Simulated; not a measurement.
# Changing one interface of CoSi2/GaP/CoSi2, part 3 of 7

Aim: how does a layer inserted at one face change the conductance of CoSi2/GaP/CoSi2? Both electrodes are CoSi2 fluorite(111) turned by 180 degrees (type B); the barrier is GaP zinc blende(111) (whole bilayers). In the first transport cell, after relaxation, the nearest pair of electrode and barrier is Si–P at 2.30 Å, along the normal, at the lower face and Si–Ga at 2.51 Å, along the normal, at the upper one. Added layers are forced onto the same net, whatever their own spacing. All share a net of side 3.843 Å, which strains the lower electrode by +1.4 % and the barrier by -1.4 %, against typed lattice constants near PBE's. The first steps treat the bulk electrodes alone.

PBE DFT, plane waves, PAW files (the session's first sound run).

So far. Step 3 (Relaxation, 14 atoms): The largest force component on a free atom ends at 0.0081 eV/Å. The work functions of the outer faces are 5.40 and 4.95 eV.

### 4. Transmission over a wide range of energy, inserted clean, atomic planes in the barrier 6

This step: PBE DFT, plane waves, PAW files; ballistic transmission by layer matching between semi-infinite leads.

System of this step: CoSi2/GaP/CoSi2. The cell holds 58 atoms: 18 Co, 34 Si, 3 P and 3 Ga. Cell: a = 3.843 Å, b = 3.843 Å, c = 76.590 Å, α = 90.0°, β = 90.0°, γ = 120.0°. Regions: left electrode, 26 atoms (9 Co and 17 Si); barrier, 6 atoms (3 P and 3 Ga); right electrode, 26 atoms (17 Si and 9 Co). Vacuum lies along c.

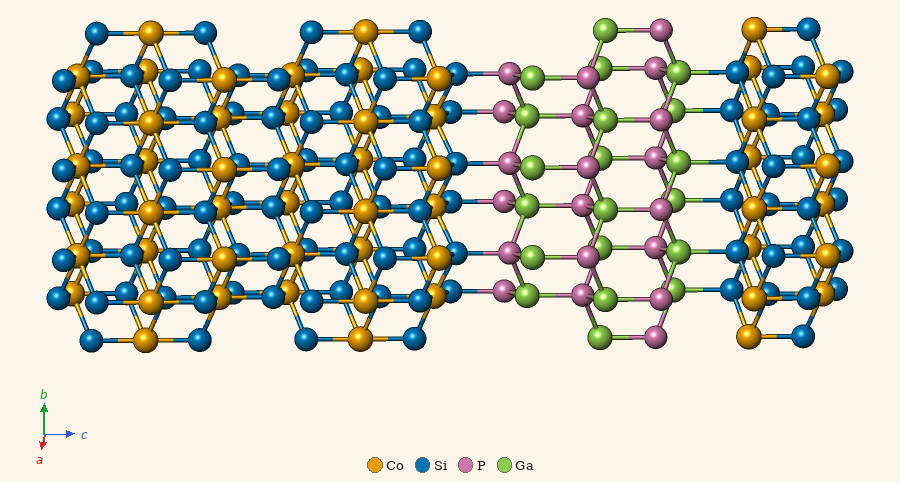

The cell of this step (cobalt orange, silicon blue, phosphorus pink, gallium green). Drawn is a stretch of 33 Å of the 63 Å that the atoms span along c, seen along the normal of the bc plane, with neighbouring cells across it.

The relaxed core is set between ideal electrode layers (this cell holds 6 atomic planes between the electrodes; where that differs from the relaxed slab, whole periods were copied in or cut out without a new relaxation), which the solver continues as semi-infinite leads. A wide energy window on a coarse mesh (12×12) shows where the Fermi level lies against the barrier's bands; the projected density of states shows how far the metals' states reach in.

input.yaml reads:

```yaml
crystal:
  lattice:
    - [3.843, 0.0, 0.0]
    - [-1.9215, 3.3281356267, 0.0]
    - [0.0, 0.0, 76.5903105634]
  atoms:
    - { symbol: Co, position: [0.33333333, 0.66666667, 0.091395373] }
    - { symbol: Si, position: [0.0, 0.0, 0.1011214349] }
    - { symbol: Si, position: [0.33333333, 0.66666667, 0.1216755088] }
    - { symbol: Co, position: [0.0, 0.0, 0.1314015707] }
    - { symbol: Si, position: [0.66666667, 0.33333333, 0.1411276326] }
    - { symbol: Si, position: [0.0, 0.0, 0.1616817065] }
    - { symbol: Co, position: [0.66666667, 0.33333333, 0.1714077684] }
    - { symbol: Si, position: [0.33333333, 0.66666667, 0.1811338304] }
    - { symbol: Si, position: [0.66666667, 0.33333333, 0.2016879043] }
    - { symbol: Co, position: [0.33333333, 0.66666667, 0.2114139662] }
    - { symbol: Si, position: [0.0, 0.0, 0.2211400281] }
    - { symbol: Si, position: [0.33333333, 0.66666667, 0.241694102] }
    - { symbol: Co, position: [0.0, 0.0, 0.2514201639] }
    - { symbol: Si, position: [0.66666667, 0.33333333, 0.2611462258] }
    - { symbol: Si, position: [0.0, 0.0, 0.2817002997] }
    - { symbol: Co, position: [0.66666667, 0.33333333, 0.2914263617] }
    - { symbol: Si, position: [0.33333333, 0.66666667, 0.3011524236] }
    - { symbol: Si, position: [0.66666667, 0.33333333, 0.3217064975] }
    - { symbol: Co, position: [0.33333333, 0.66666667, 0.3314325594] }
    - { symbol: Si, position: [0.0, 0.0, 0.3411586213] }
    - { symbol: Si, position: [0.33333333, 0.66666667, 0.3617126952] }
    - { symbol: Co, position: [0.0, 0.0, 0.3714387571] }
    - { symbol: Si, position: [0.66666667, 0.33333333, 0.3811648191] }
    - { symbol: Si, position: [0.0, 0.0, 0.401718893] }
    - { symbol: Co, position: [0.66666667, 0.33333333, 0.4114449549] }
    - { symbol: Si, position: [0.33333333, 0.66666667, 0.4228124975] }
    - { symbol: P, position: [0.33333333, 0.66666667, 0.4528410999] }
    - { symbol: Ga, position: [0.66666667, 0.33333333, 0.4635868273] }
    - { symbol: P, position: [0.66666667, 0.33333333, 0.4946783931] }
    - { symbol: Ga, position: [0.0, 0.0, 0.5053398141] }
    - { symbol: P, position: [0.0, 0.0, 0.5364726698] }
    - { symbol: Ga, position: [0.33333333, 0.66666667, 0.5472189406] }
    - { symbol: Si, position: [0.33333333, 0.66666667, 0.5799771676] }
    - { symbol: Co, position: [0.0, 0.0, 0.5885550451] }
    - { symbol: Si, position: [0.66666667, 0.33333333, 0.598281107] }
    - { symbol: Si, position: [0.0, 0.0, 0.6188351809] }
    - { symbol: Co, position: [0.66666667, 0.33333333, 0.6285612429] }
    - { symbol: Si, position: [0.33333333, 0.66666667, 0.6382873048] }
    - { symbol: Si, position: [0.66666667, 0.33333333, 0.6588413787] }
    - { symbol: Co, position: [0.33333333, 0.66666667, 0.6685674406] }
    - { symbol: Si, position: [0.0, 0.0, 0.6782935025] }
    - { symbol: Si, position: [0.33333333, 0.66666667, 0.6988475764] }
    - { symbol: Co, position: [0.0, 0.0, 0.7085736383] }
    - { symbol: Si, position: [0.66666667, 0.33333333, 0.7182997003] }
    - { symbol: Si, position: [0.0, 0.0, 0.7388537742] }
    - { symbol: Co, position: [0.66666667, 0.33333333, 0.7485798361] }
    - { symbol: Si, position: [0.33333333, 0.66666667, 0.758305898] }
    - { symbol: Si, position: [0.66666667, 0.33333333, 0.7788599719] }
    - { symbol: Co, position: [0.33333333, 0.66666667, 0.7885860338] }
    - { symbol: Si, position: [0.0, 0.0, 0.7983120957] }
    - { symbol: Si, position: [0.33333333, 0.66666667, 0.8188661696] }
    - { symbol: Co, position: [0.0, 0.0, 0.8285922316] }
    - { symbol: Si, position: [0.66666667, 0.33333333, 0.8383182935] }
    - { symbol: Si, position: [0.0, 0.0, 0.8588723674] }
    - { symbol: Co, position: [0.66666667, 0.33333333, 0.8685984293] }
    - { symbol: Si, position: [0.33333333, 0.66666667, 0.8783244912] }
    - { symbol: Si, position: [0.66666667, 0.33333333, 0.8988785651] }
    - { symbol: Co, position: [0.33333333, 0.66666667, 0.908604627] }
kpoints:
  mp_grid: { grid: [8, 8, 1] }
scf:
  occupations: { method: fermi_dirac, width: 0.1 }
  max_iter: 150
hamiltonian:
  xc: pbe
output:
  transmission:
    kmesh: [12, 12]
    e_range: [-2, 3]
    de: 0.1
    leads: [[11, 14], [44, 47]]
  dos: { projected: true, e_range: [-6, 5], de: 0.05 }
  write_potential: true
  write_density: true
  volumetric_format: npy
```

Launch:

```console
$ dft run input.yaml --threads 8 --pin off --max-ram 24576MiB --backend cpu --events-out ev --progress --plain --runs-dir out
```

Numbers of over 12 decimals in the logs are rounded to 6 here.

Output:

```text
[...]
Crystal: 58 atoms, lattice volume = 979.592 Å³
Basis set: ecut = 420 eV, 19071 PW (Γ)
Bands: 306, of which v1, the nominal top of the filled ones, is band 248 counted from 1 (247 counted from 0)
Symmetry: 6 space group operations
[...]
k-points: 10 of 64 (time reversal used)
[...]
SCF iter   1: F=—  HF=-127525.618740 eV  |F-HF|=—  |Δ(HF+E_count)|=         —  Δρ=9.48e-3  dr2=2.34e1  ethr=1.77e-3  ⟨swp⟩=8.0  Hψ=14541  notcnv=0  defer=137
[...]
SCF iter  12: F=-127525.508193 eV  HF=-127525.508193 eV  |F-HF|=3.84e-8  |Δ(HF+E_count)|=   1.09e-8  Δρ=2.80e-6  dr2=9.64e-8  ethr=2.02e-11  ⟨swp⟩=17.4  Hψ=12437  notcnv=0
SCF 1 converged in 12 iterations: F = -127525.508193 eV  dr2 = 9.64e-8
[...]
transmission: 141 of 1387 steps passed
transmission: 287 of 1387 steps passed
[...]
transmission: 1387 of 1387 steps passed
WARN: The output density's exchange-correlation potential varies sharply where the density is thin. Do not read a vacuum level from v_tot or v_xc, or from such a field of the output density. On a cell that repeats whose density bears no net charge and no dipole along the vacuum's axis use v_es (v_loc + v_h of the components); under efield.dipole_correction with no amplitude use v_es + v_field, which holds any externa [...]
SCF converged after 12 iterations
Free energy (F): -127525.508193 eV
[...]
Internal energy: -127524.709868 eV  (E = F + TS)
E sigma→0 (E₀):  -127525.109031 eV
Entropy (-TS):   -0.798326 eV (-13.764 meV/atom)
Fermi energy:    8.901293 eV
[...]
--- Band table (eV; the first three rows and the last of 10) ---
  k-point 0: bands = [... 244 lower, 10.3590, 10.3590, 10.3854, 10.5259, 10.5595, 10.7061, 10.7555, 10.7956, ... 54 higher]
  k-point 1: bands = [... 244 lower, 9.8769, 10.0157, 10.0205, 10.1563, 10.2657, 10.3340, 10.3612, 10.4189, ... 54 higher]
  k-point 2: bands = [... 244 lower, 9.0626, 9.2477, 9.3336, 9.4116, 9.5252, 9.6423, 9.6703, 9.7417, ... 54 higher]
  k-point 9: bands = [... 244 lower, 8.3490, 8.3591, 8.4117, 8.4156, 8.4274, 8.4331, 8.4576, 8.4601, ... 54 higher]
--- Transmission ---
  basis      : 109 plane waves across, 73 finite elements along
  points     : 19, standing for a mesh of 12 x 12
  energies   : 51 from -2.000000 to 3.000000 eV about the Fermi level, 0.100000 eV apart; the leads are filled to 0.000000 eV, and channels, transmission and decay are at 0.000000 eV
  crystal 0  : Si2Co1, at the sites [11, 14], period 3.0641 Å, over 25.53 Å; its Hamiltonian steps by up to 8.5 meV
    offset         : up to 0.0000 Å between an atom of the period and one for which it stands
    channels       : 1.270833e0 a spin
    conductance    : none, the energies end too early or step too widely for 300 K: set another output.transmission.e_range or a lower de, or, where they end at an eighth of basis.ecutwfc, a higher one
    slowest decay  : 0.1092 /Å at (0.4167, 0.0833)
[...]
channels       : 1.270833e0 a spin
[...]
slowest decay  : 0.1047 /Å at (0.4167, 0.0833)
  junction   : crystal 0 to crystal 1, 20.79 to 55.80 Å
    transmission   : 4.233363e-2 a spin
[...]
```

Run time: 7.1 min. Hardware: 8 threads of Arm Neoverse N1, shared host; peak memory 11 GiB; 52 min of CPU time.

This step gave:

```
free energy                                                  : -127525.5082 eV
Fermi energy                                                 : 8.901 eV
level to which the leads are filled                          : 0 eV from the Fermi level
transmission at the energy nearest the Fermi level, one spin : 0.04233
channels at the energy nearest the Fermi level, one spin     : 1.271
channels of the upper lead                                   : 1.271
step of the lead's Hamiltonian                               : 8.5 meV
potential step in the upper lead                             : 3 meV
```

One spin. The transmission, zone mean by energy, zero at the Fermi level:

| energy (eV) | transmission, zone mean |
| --- | --- |
| -2.000 | 0.381 |
| -1.800 | 0.464 |
| -1.500 | 0.342 |
| -1.300 | 0.294 |
| -1.000 | 0.130 |
| -0.500 | 0.0790 |
| 0.000 | 0.0423 |
| 0.500 | 0.0369 |
| 1.000 | 0.0296 |
| 1.500 | 0.0726 |
| 2.000 | 0.287 |
| 2.400 | 0.702 |
| 2.500 | 0.657 |
| 3.000 | 0.174 |

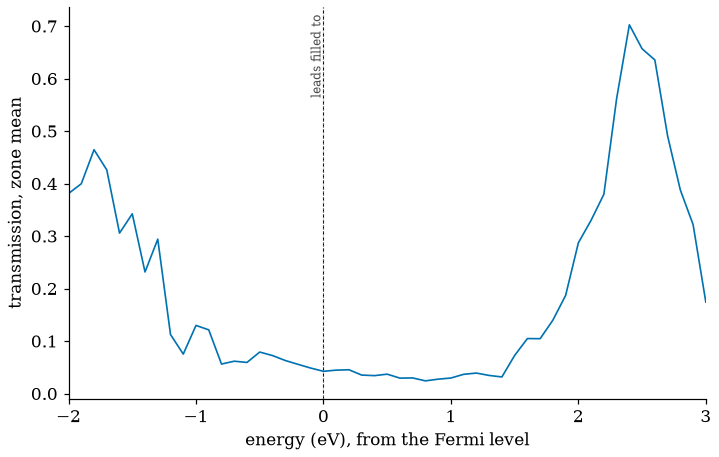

Transmission, zone mean, plotted against energy.

One spin. The open channels, zone mean by energy, zero at the Fermi level:

| energy (eV) | lower lead | upper lead |
| --- | --- | --- |
| -2.000 | 1.55 | 1.55 |
| -1.500 | 1.69 | 1.74 |
| -1.000 | 1.63 | 1.63 |
| -0.500 | 1.79 | 1.79 |
| 0.000 | 1.27 | 1.27 |
| 0.500 | 0.979 | 0.979 |
| 1.000 | 0.597 | 0.597 |
| 1.500 | 0.611 | 0.611 |
| 2.000 | 1.34 | 1.26 |
| 2.500 | 1.79 | 1.79 |
| 3.000 | 0.542 | 0.542 |

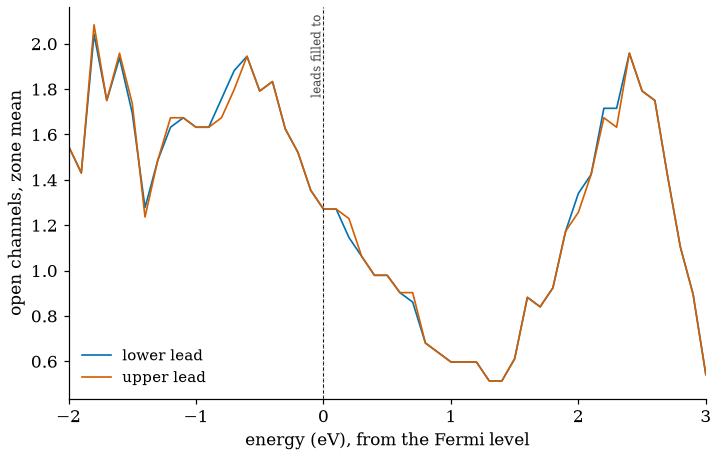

Open channels, zone mean against energy.

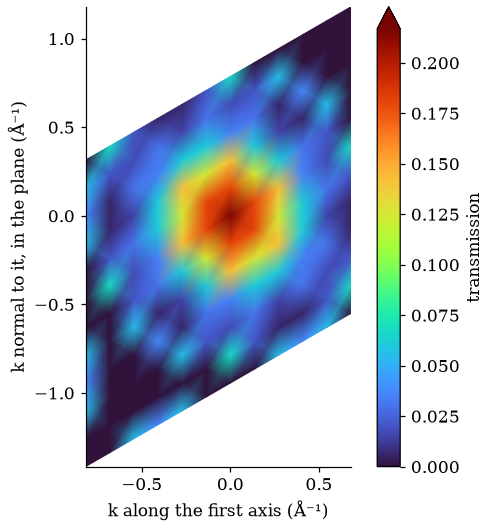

Transmission over k1 and k2. At 0.0000 eV from the Fermi level.

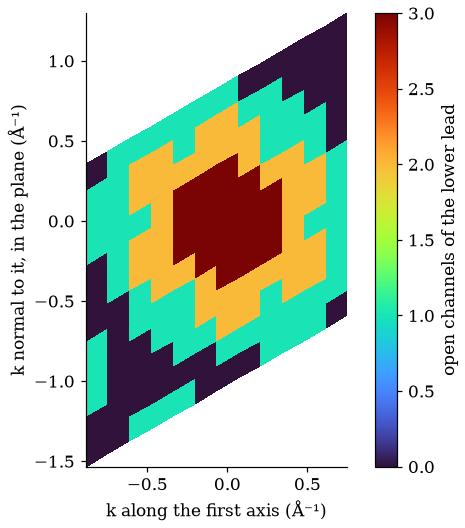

Open channels of the lower lead over k1 and k2. At 0.0000 eV from the Fermi level.

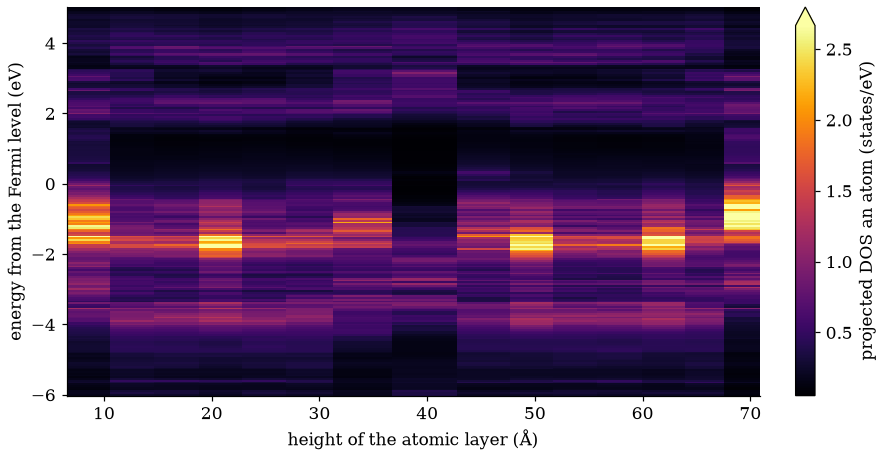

Projected DOS an atom over height of the atomic layer and energy from the Fermi level. Layers: Co Si Si Co Si Si Co Si Si Co Si Si Co Si Si Co Si Si Co Si Si Co Si Si Co Si P Ga P Ga P Ga Si Co Si Si Co Si Si Co Si Si Co Si Si Co Si Si Co Si Si Co Si Si Co Si Si Co; projections on atoms miss part of the total, and the computed bands can run out at the top of the range; a column is the mean of 4 neighbouring layers, the last of those left over.

At the Fermi level the transmission is 0.042, as a zone mean for one spin on this coarse mesh. At the Fermi level the layers of this cell's barrier hold from 0.039 to 0.16 states an eV and atom. In the worse lead the potential repeats within 8.5 meV, which the program lets pass.

### 5. Conductance on a fine mesh, inserted clean, atomic planes in the barrier 6

The conductance needs T(E) within ten thermal energies of the Fermi level, on steps under 1.5 kT, and a finer mesh (24×24), since the current can rest on few wavevectors.

Edit input.yaml of step 4 so:

```diff
@@ -73,9 +73,5 @@
   transmission:
-    kmesh: [12, 12]
-    e_range: [-2, 3]
-    de: 0.1
+    kmesh: [24, 24]
+    e_range: [-0.26, 0.27]
+    de: 0.0375
     leads: [[11, 14], [44, 47]]
-  dos: { projected: true, e_range: [-6, 5], de: 0.05 }
-  write_potential: true
-  write_density: true
-  volumetric_format: npy
```

Output:

```text
[...]
Crystal: 58 atoms, lattice volume = 979.592 Å³
Basis set: ecut = 420 eV, 19071 PW (Γ)
Bands: 306, of which v1, the nominal top of the filled ones, is band 248 counted from 1 (247 counted from 0)
Symmetry: 6 space group operations
[...]
k-points: 10 of 64 (time reversal used)
[...]
SCF iter   1: F=—  HF=-127525.618740 eV  |F-HF|=—  |Δ(HF+E_count)|=         —  Δρ=9.48e-3  dr2=2.34e1  ethr=1.77e-3  ⟨swp⟩=8.0  Hψ=14541  notcnv=0  defer=137
[...]
SCF iter  12: F=-127525.508193 eV  HF=-127525.508193 eV  |F-HF|=3.84e-8  |Δ(HF+E_count)|=   1.09e-8  Δρ=2.80e-6  dr2=9.64e-8  ethr=2.02e-11  ⟨swp⟩=17.4  Hψ=12437  notcnv=0
SCF 1 converged in 12 iterations: F = -127525.508193 eV  dr2 = 9.64e-8
[...]
transmission: 382 of 3721 steps passed
transmission: 748 of 3721 steps passed
[...]
transmission: 3721 of 3721 steps passed
SCF converged after 12 iterations
Free energy (F): -127525.508193 eV
[...]
Internal energy: -127524.709868 eV  (E = F + TS)
E sigma→0 (E₀):  -127525.109031 eV
Entropy (-TS):   -0.798326 eV (-13.764 meV/atom)
Fermi energy:    8.901293 eV
[...]
--- Band table (eV; the first three rows and the last of 10) ---
  k-point 0: bands = [... 244 lower, 10.3590, 10.3590, 10.3854, 10.5259, 10.5595, 10.7061, 10.7555, 10.7956, ... 54 higher]
  k-point 1: bands = [... 244 lower, 9.8769, 10.0157, 10.0205, 10.1563, 10.2657, 10.3340, 10.3612, 10.4189, ... 54 higher]
  k-point 2: bands = [... 244 lower, 9.0626, 9.2477, 9.3336, 9.4116, 9.5252, 9.6423, 9.6703, 9.7417, ... 54 higher]
  k-point 9: bands = [... 244 lower, 8.3490, 8.3591, 8.4117, 8.4156, 8.4274, 8.4331, 8.4576, 8.4601, ... 54 higher]
--- Transmission ---
  basis      : 109 plane waves across, 61 finite elements along
  points     : 61, standing for a mesh of 24 x 24
  filling    : by the input's occupations and mesh, since the crystals that have channels conduct as metals do. If one of these is a semiconductor, that mesh has misplaced its level
[...]
filled         : 15.4 meV over the level at which it is neutral
    channels       : 1.369792e0 a spin
    conductance    : 8.0425e14 S/m² at 300 K; may be off by some 0.0 % by where its bands' edges are placed, 4.3 % from the k-mesh, 1.1 % from the distance to neutral
    slowest decay  : 0.1109 /Å at (0.4167, 0.0833)
[...]
filled         : 9.9 meV over the level at which it is neutral
    channels       : 1.369792e0 a spin
[...]
slowest decay  : 0.1065 /Å at (0.4167, 0.0833)
  junction   : crystal 0 to crystal 1, 20.79 to 55.80 Å
    transmission   : 4.580833e-2 a spin
    conductance    : 2.7806e13 S/m² at 300 K (2.6418e13 on every other point, 2.7858e13 on every other energy)
    error estimate : 0.2 % from the energy spacing and 0.2 % from band edges of the leads and from resonances (wavevectors taken as independent; lower de), 10.1 % from the k-mesh, 2.9 % from the steps of its leads' Hamiltonians or their offsets (lay more layers), 0.9 % from the distance to neutral
    resistance     : 3.4722e-2 Ω µm² beyond half of each lead's own
```

Wall time 7 min (8 threads); peak memory 10 GiB; 50 min of CPU time.

Numbers from this step:

* transmission at the energy nearest the Fermi level, one spin: 0.04581
* channels at the energy nearest the Fermi level, one spin: 1.370
* channels of the upper lead: 1.370
* ballistic conductance of the lower lead: 8.04e14 S/m²
* ballistic conductance of the upper lead: 8.08e14 S/m²
* junction conductance: 2.78e13 S/m²
* error estimates by source, in the log's order: 0.2, 0.2, 10.1, 2.9, 0.9 %
* added resistance times area: 0.03472 Ω um²

One spin. Table of transmission, zone mean by energy, zero at the Fermi level:

| energy (eV) | transmission, zone mean |
| --- | --- |
| -0.260 | 0.0579 |
| -0.223 | 0.0580 |
| -0.185 | 0.0543 |
| -0.147 | 0.0539 |
| -0.110 | 0.0515 |
| -0.072 | 0.0474 |
| -0.035 | 0.0463 |
| 0.003 | 0.0458 |
| 0.040 | 0.0452 |
| 0.077 | 0.0435 |
| 0.115 | 0.0431 |
| 0.152 | 0.0432 |
| 0.190 | 0.0449 |
| 0.228 | 0.0451 |
| 0.265 | 0.0412 |

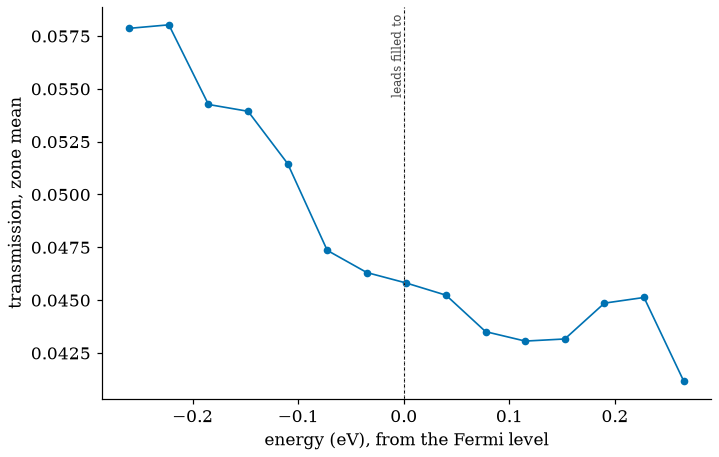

Transmission, zone mean against energy.

One spin. Open channels, zone mean against energy, zero at the Fermi level:

| energy (eV) | lower lead | upper lead |
| --- | --- | --- |
| -0.260 | 1.60 | 1.62 |
| -0.223 | 1.55 | 1.57 |
| -0.185 | 1.45 | 1.47 |
| -0.147 | 1.45 | 1.45 |
| -0.110 | 1.42 | 1.42 |
| -0.072 | 1.35 | 1.39 |
| -0.035 | 1.35 | 1.35 |
| 0.003 | 1.37 | 1.37 |
| 0.040 | 1.26 | 1.26 |
| 0.077 | 1.23 | 1.23 |
| 0.115 | 1.21 | 1.21 |
| 0.152 | 1.20 | 1.20 |
| 0.190 | 1.20 | 1.20 |
| 0.228 | 1.18 | 1.17 |
| 0.265 | 1.12 | 1.12 |

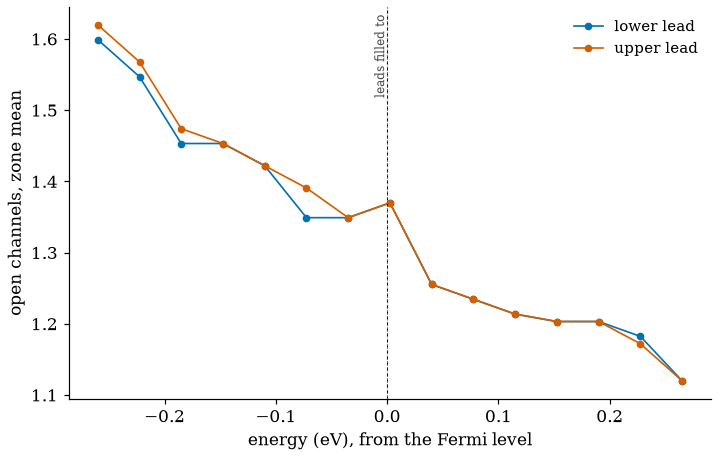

Open channels, zone mean, plotted against energy.

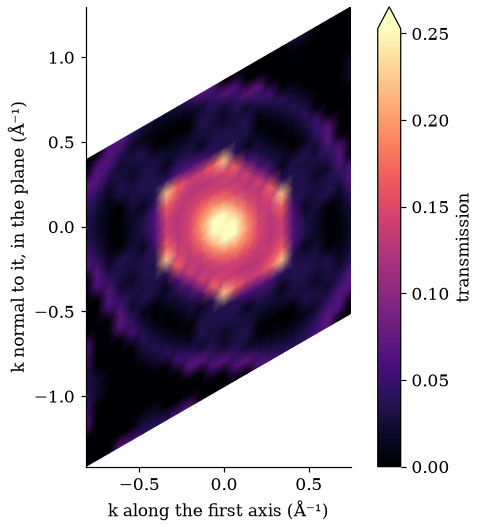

Transmission over k1 and k2. At 0.0025 eV from the Fermi level.

G = 2.8e13 S/m² (1/G = 0.0360 Ω µm²). The largest error estimate is 10 %, from the mesh across the current. In the worse lead the potential repeats within 8.5 meV, which the program lets pass. By hand, Landauer's formula with T at one energy: G = (e²/h) ΣT / A = 3.874e-5 S × 0.0916 / 12.79 Å² = 2.8e13 S/m², with T summed over both spins. The printed value averages T over the Fermi window and is 1.0 times this.

(Continued in part 4 of 7.)

[Logs are printed without paths, hosts, clocks, repeated set-up lines and the standing remarks that a program may print on its own settings, such as how far it seeks lower states.]

[Hosts, paths, dates, database ids (printed as entryN), source tags and the programs' standing remarks are cut or masked in the printed files.]
